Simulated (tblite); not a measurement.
# H2O: geometry relaxation

System: H2O (water).
Method: GFN2-xTB geometry optimisation, gas phase (tblite 0.8.0).

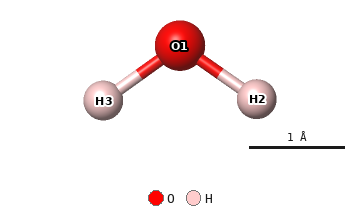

**Figure 1.** The input geometry (ball-and-stick view, seen on its broad side; atoms are numbered from 1 in the order of the input). Bond lengths as drawn: H–O 0.99 Å.

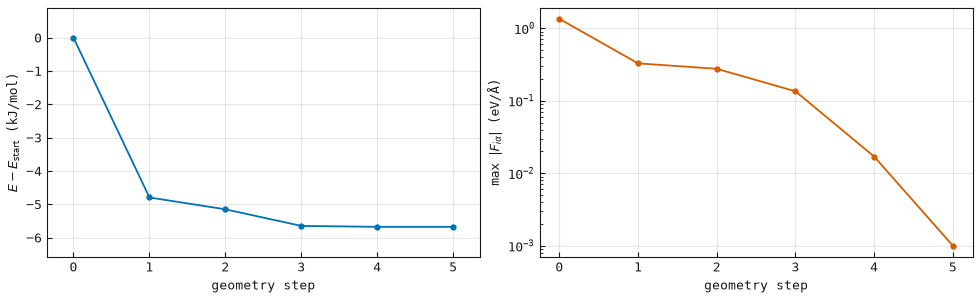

**Figure 2.** Progress of the relaxation, step by step (steps are counted from 0).

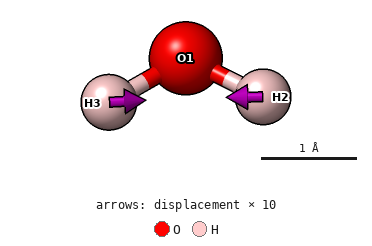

**Figure 3.** The starting structure with the displacements as pink arrows, magnified 10 times (ball-and-stick view, seen at a tilt). The two geometries are laid on each other by the best rigid fit. The largest moves after the best rigid fit, 0.040 Å, are those of H2 and H3. Largest moves by element: H 0.040 Å, O 0.002 Å. Among the contacts that change: O1–H2 0.994 → 0.959 Å. Among the angles that change: H2–O1–H3 109.6° → 107.2°. After 5 geometry steps the energy has fallen by 5.67 kJ/mol. The largest force component goes from 1.3 to 0.001 eV/Å. (Atoms are counted from 1 in the order of the input.)

These pictures come from the run below.

## The input
```
{"job": {"kind": "relax", "xc": "GFN2-xTB", "basis": "xTB"}, "charge": 0, "multiplicity": 1}
O      0.010300     0.380100    -0.005300
H     -0.805800    -0.186600    -0.023000
H      0.818500    -0.198500     0.003200
```

The first line tells a small driver script what to run in tblite; the rest is the geometry in Å.

Command:
```bash
OMP_NUM_THREADS=1 python <driver script> task.json out
```

## The program's output
```
step      E/eV     max force
  0    -137.91774    1.505
  1    -137.96741    0.342
  2    -137.97109    0.276
  3    -137.97626    0.135
  4    -137.97654    0.017
  5    -137.97654    0.001
```

## Trajectory as extended XYZ (Å, eV, eV/Å), 6 frames, from step=0 to step=5
```
3
Properties=species:S:1:pos:R:3:forces:R:3 step=0 energy=-137.91774
O     0.0103    0.3801   -0.0053   -0.0010  -1.3100  -0.0100
H    -0.8058   -0.1866   -0.0230    1.3490   0.6430   0.0270
H     0.8185   -0.1985    0.0032   -1.3480   0.6680  -0.0170
3
Properties=species:S:1:pos:R:3:forces:R:3 step=1 energy=-137.96741
O     0.0103    0.3614   -0.0054    0.0000   0.1880   0.0010
H    -0.7865   -0.1775   -0.0226    0.3280  -0.0960   0.0050
H     0.7993   -0.1890    0.0030   -0.3280  -0.0920  -0.0060
3
Properties=species:S:1:pos:R:3:forces:R:3 step=2 energy=-137.97109
O     0.0103    0.3635   -0.0054    0.0030   0.2760   0.0020
H    -0.7806   -0.1786   -0.0225    0.1660  -0.1400   0.0020
H     0.7933   -0.1900    0.0029   -0.1690  -0.1370  -0.0040
3
Properties=species:S:1:pos:R:3:forces:R:3 step=3 energy=-137.97626
O     0.0103    0.3744   -0.0053    0.0000   0.1350   0.0010
H    -0.7672   -0.1841   -0.0224   -0.0340  -0.0670  -0.0010
H     0.7798   -0.1954    0.0026    0.0340  -0.0680   0.0000
3
Properties=species:S:1:pos:R:3:forces:R:3 step=4 energy=-137.97654
O     0.0103    0.3775   -0.0053    0.0010   0.0170   0.0000
H    -0.7656   -0.1857   -0.0224   -0.0120  -0.0090   0.0000
H     0.7782   -0.1969    0.0026    0.0110  -0.0080   0.0000
3
Properties=species:S:1:pos:R:3:forces:R:3 step=5 energy=-137.97654
O     0.0104    0.3777   -0.0053   -0.0010   0.0010   0.0000
H    -0.7657   -0.1858   -0.0224   -0.0010   0.0000   0.0000
H     0.7783   -0.1970    0.0026    0.0010  -0.0010   0.0000
```

## Summary

```csv
quantity,value
outcome,converged
total energy,−137.9765 eV
hardware,"1 CPU thread, shared host"
peak memory,0.19 GiB
```

Cost: the GFN2-xTB geometry optimisation behind this (3 atoms in its input) needed 0.02 s of wall time on one thread of Arm Neoverse V1. The machine was shared with other jobs, which can slow a run.
